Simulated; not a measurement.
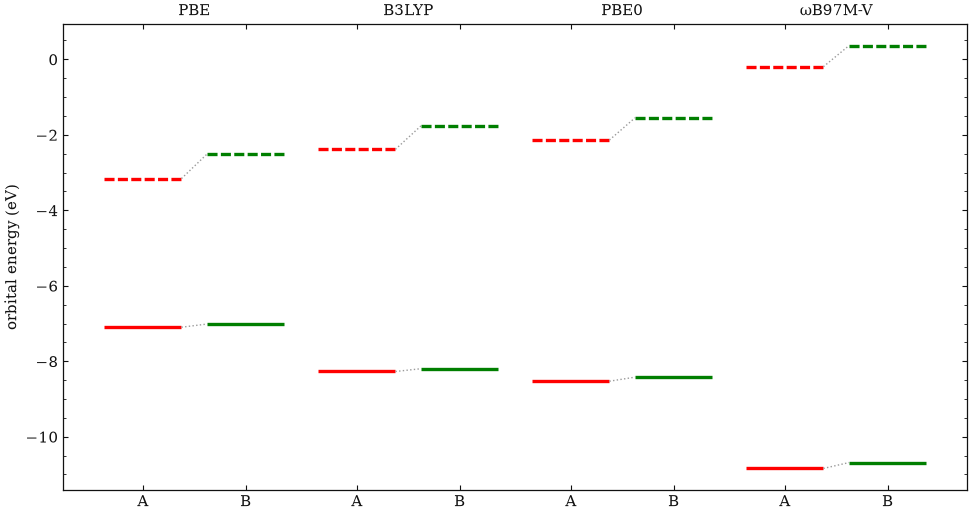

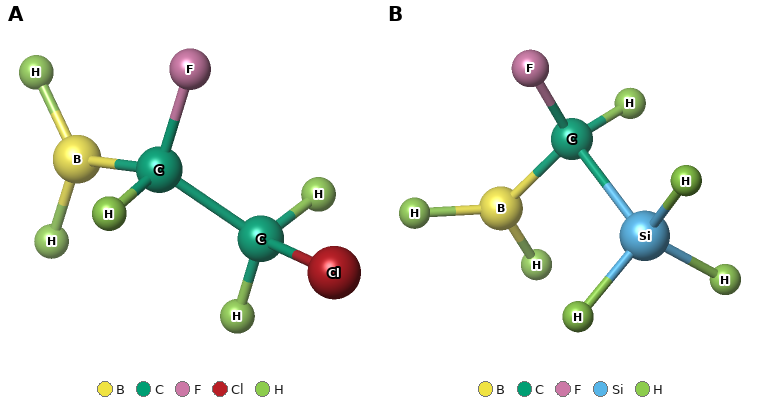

One change: A, C₂H₅BClF (SMILES B[C@H](F)CCl), becomes B, CH₆BFSi (SMILES B[C@@H](F)[SiH3]). CH₂Cl (bound through C) on C is replaced by SiH₃. HOMO (solid) and LUMO (dashed) computed in def2-TZVPP at PBE0-D4/def2-TZVP geometries, both minima by their frequencies, gas phase. Empty levels above zero depend strongly on the basis.

**What does the change do to HOMO and LUMO?**

PBE: the HOMO rises by 0.08 eV, the LUMO rises by 0.65 eV, and the separation goes from 3.94 to 4.51 eV. B3LYP: the HOMO rises by 0.07 eV, the LUMO rises by 0.63 eV, and the separation goes from 5.89 to 6.44 eV. PBE0: the HOMO rises by 0.11 eV, the LUMO rises by 0.59 eV, and the separation goes from 6.39 to 6.87 eV. ωB97M-V: the HOMO rises by 0.16 eV, the LUMO rises by 0.56 eV, and the separation goes from 10.64 to 11.05 eV.

**Do the functionals agree on the effect?**

They agree on the direction for both levels; the HOMO shift lies between 0.07 and 0.16 eV and the LUMO shift between 0.56 and 0.65 eV, while the separations themselves differ by up to 6.7 eV between functionals.

Caveats: one conformer of each flexible molecule.
